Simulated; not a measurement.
The system is 1 ML Cr on Cu(111), hcp site, 2 substrate layers.

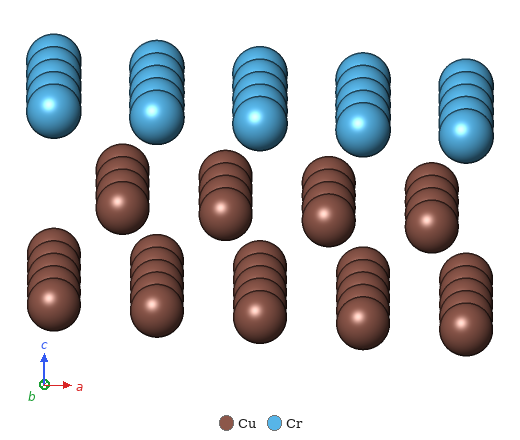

The structure (copper brown, chromium blue). 4×2×1 cells are drawn. Some periodic images of atoms are drawn too.

The cell holds 6 atoms: 4 Cu and 2 Cr. Its edges and angles: a = 2.556 Å, b = 5.112 Å, c = 18.177 Å, α = 90.0°, β = 90.0°, γ = 120.0°. pseudomorphic film on a typed substrate lattice, hard-sphere layer spacings, unrelaxed, 14 A of vacuum. Vacuum lies along c.

```xyz
6
Lattice="2.5562 0.0000 0.0000 -2.5562 4.4275 0.0000 0.0000 0.0000 18.1766" Properties=species:S:1:pos:R:3
Cu    0.0000    0.0000    7.0000
Cu   -1.2781    2.2137    7.0000
Cu    1.2781    0.7379    9.0871
Cu    0.0000    2.9516    9.0871
Cr    0.0000    0.0000   11.1766
Cr   -1.2781    2.2137   11.1766
```

Method: PBE; plane-wave spin-polarised DFT, collinear, PAW, self-consistent single point; PAW set soft_1. Settings: cutoff 420 eV, 16×8×1 k-mesh, Fermi-Dirac occupations, smearing width 0.1 eV, initial order antiferro q=(0,1/2,0) +-, supercell matrix ([1, 0, 0], [0, 2, 0], [0, 0, 1]), start orbitals atoms, PAW set soft 1, starting moments 0 0 0 0 2.5 -2.5 μB. Functional: PBE.

Predict the site moment.

Opposed moments of equal size cancel, so the cell has no net moment. Symmetry leaves 3 kinds of site among the 6 atoms, and equivalent atoms carry values of equal size. Of the site moment by atom, the largest in size is 2.31 μB, on Cr5.

Site moment by atom:

```csv
atom,site moment (μB)
Cu1,0.00
Cu2,0.00
Cu3,0.02
Cu4,-0.02
Cr5,2.31
Cr6,-2.31
```

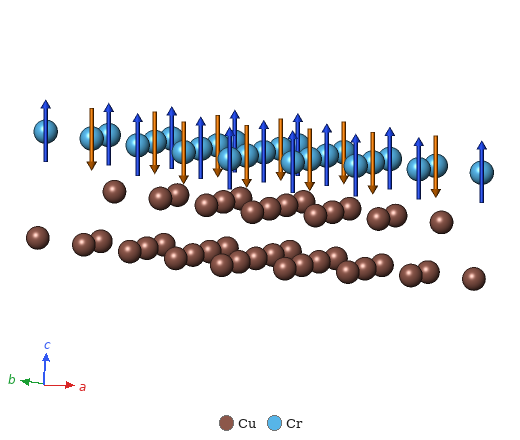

Site moment as arrows, the longest 2.31 μB. Up and down stand for the sign. Arrows give size and sign along the axis of quantisation, drawn up and down the page. The two directions have two colours. 4×2×1 cells are drawn.

[Logs and program files are shortened in this print: banners, set-up blocks, solver, clock and traceback lines can be left out without a mark of their own.]

The run (SCF, PBE, spin-polarised, CrCu2, 6 atoms, k-mesh 16×8×1, cutoff 420 eV) took 1.7 min on 4 threads of Arm Neoverse V2, shared host.

[Logs are printed without paths, hosts, clocks, repeated set-up lines and the standing remarks that a program may print on its own settings, such as how far it seeks lower states.]

[Hosts, paths, dates, database ids (printed as entryN), source tags and the programs' standing remarks are cut or masked in the printed files.]

[Where a cell is said to come from a database of computed structures, the database is the Materials Project.]
